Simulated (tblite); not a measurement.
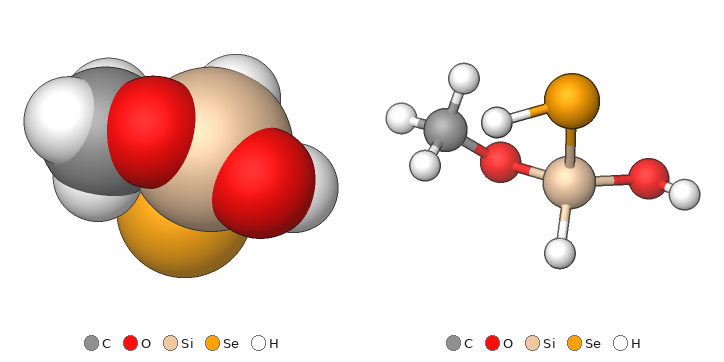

Both panels show the same species.

Geometry: a distorted geometry made from a computed force field or distance geometry start structure, not a minimum.

Description:

Formula CH₆O₂SeSi. Its SMILES string is `CO[Si@@H](O)[SeH]`. It has no ring. Among its groups: Si–H bond, Si–O bond. Coordination: 1 C tetrahedral; 2 O bent; 1 Si tetrahedral; 1 Se bent.
